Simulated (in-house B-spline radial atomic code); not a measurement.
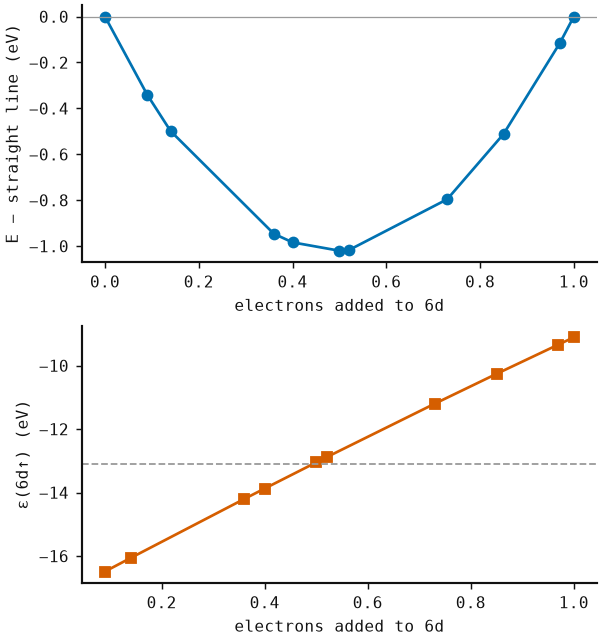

Computed with an in-house B-spline radial code: scalar-relativistic (spin-free one-electron X2C) B3LYP, spin-polarised, spherical fractional occupations, Fermi nucleus, basis-set limit. The occupation of the 6d shell is varied from Rf²⁺ ([Rn] 5f14 7s2) to Rf⁺ ([Rn] 5f14 6d1 7s2 (high spin)), with spherical fractional occupations. The plot shows the total energy less the straight line between the end points, and the eigenvalue of 6d↑ (the dashed line is minus the energy to take the whole electron out).

Q: Describe the curve.

A: The curve is convex (below the straight line), with the largest deviation among the points computed, −1.02 eV, at 0.5. The end points differ by 13.1 eV, the energy to take the electron out. The eigenvalue, which is the slope of the energy (Janak's theorem), moves from −16.5 eV at 0.09 to −9.11 eV at 1; for a straight line it would stay constant, and a parabola would sag by an eighth of this change, scaled to a whole electron, 1.01 eV. Convexity is the mark of the delocalisation error, which puts fractional charges too low; for p, d and f shells the spherical spreading of the fraction adds to it. Exact exchange at spherical fractional occupations leaves self-interaction in partly filled shells, which adds to the curvature.

Run times: 11 timed runs behind this needed 0.35 to 0.45 s of wall time each (median 0.35 s), on one thread (processor not recorded).
